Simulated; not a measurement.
# O on Ti(0001): the work function

The potential energy of an electron, averaged over planes parallel to the surface, for a clean slab of Ti(0001) and one with O on its upper face (PBE). Zero is each slab's Fermi level.

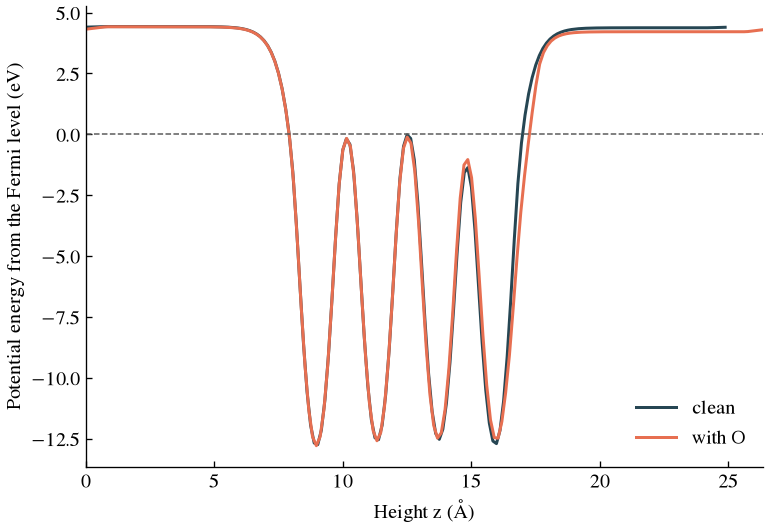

There is one O atom to 30.1 Å² of surface. O lowers the work function of the covered face from 4.37 to 4.21 eV; the bare lower face of the same slab stays at 4.41 eV. A drop means that the layer carries a dipole with its positive end outwards, of 0.03 e Å for each adsorbate. The slopes at the cell's edges are the counter-step of the dipole correction.

Values given without a source come from calculations.

What the underlying runs cost (PBE, cutoff 420 eV), all on 4 threads of Intel Xeon Platinum 8488C (Sapphire Rapids), shared host:

| run | formula | atoms | k-mesh | wall time |
| --- | --- | --- | --- | --- |
| relaxation of atoms | Ti | 4 | 12×12×1 | 6.5 s |
| relaxation of atoms and DOS | Ti16O | 17 | 6×6×1 | 73 s |
